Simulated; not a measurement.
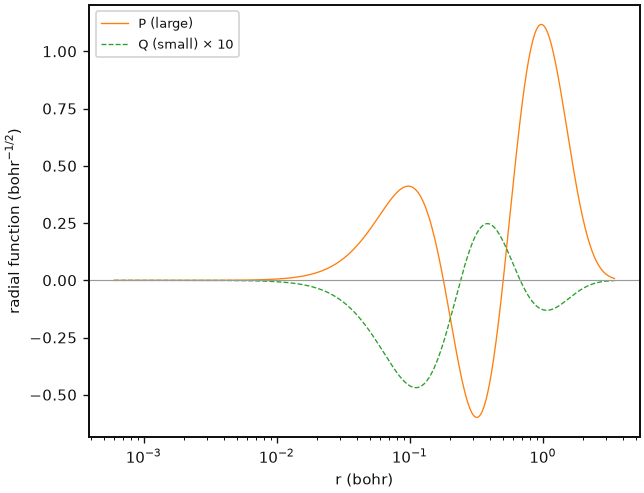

System: the polonium ion Po⁹⁺, configuration [Xe] 4f14 5d7 (5d3/2: 4, 5d5/2: 3). Theory: Dirac Kohn-Sham, LDA (Slater exchange, Perdew-Wang correlation), spin-unpolarised, spherical densities, point nucleus (computed with the in-house radial solver).

```
Z 84
configuration [Xe] 4f14 5d7
relativity Dirac
functional lda,pw
spin unpolarised
j_filling energy
nucleus point
c 137.035999084
```

The plot shows the large and small radial components of one occupied spinor.

Which spinor (n, l, j) is it?

It is 5d5/2. The spinor has κ = −3: the large component has l = 2 and 2 radial nodes (r = 0.179 and 0.504 bohr), the small one has l = 3. The small component carries 0.046 % of the norm; ⟨r⟩ = 1.08 bohr and the eigenvalue is −157.4 eV. The nodes of P give n − l − 1 and its extent picks the shell; Q has as many nodes as P for κ < 0 and one more for κ > 0.

Run time: the run behind this took 0.18 s of wall time on one thread (processor not recorded).
